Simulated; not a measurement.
# Transmission over the surface Brillouin zone: Al(111) / one layer of Rh(111) / Al(111)

Electrons pass Al(111) / one layer of Rh(111) / Al(111) along the stacking direction (PBE). Each point is one wave vector in the plane, which is kept on the way through; one spin is counted, at 0.01 eV from the Fermi level. The mesh has 30 × 30 points. All parts share one lattice in the plane, so those that would have another are stretched or squeezed there. The atoms stand where they were built, without relaxation.

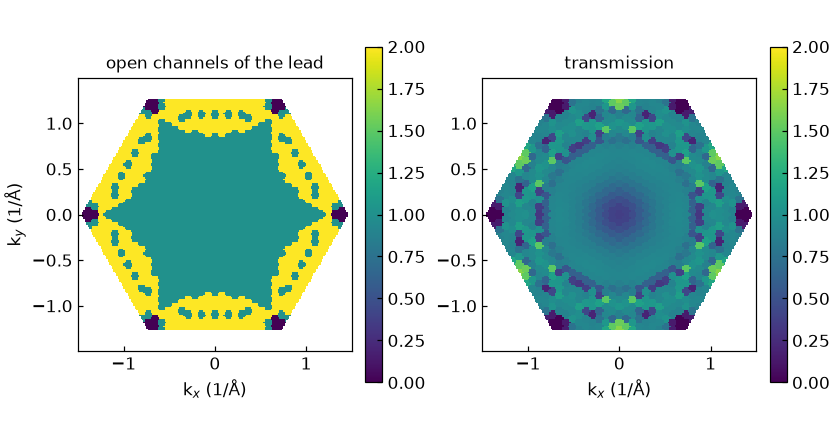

Averaged over the zone the lead offers 1.35 channels a cell and 0.83 passes, 61 %.

Unless a measurement is named, the values are calculated.

Cost of the run (SCF and transmission, PBE, Al8Rh, 9 atoms, k-mesh 15×15×2, cutoff 420 eV): 71 s of wall time on 4 threads of Arm Neoverse V1, shared host.
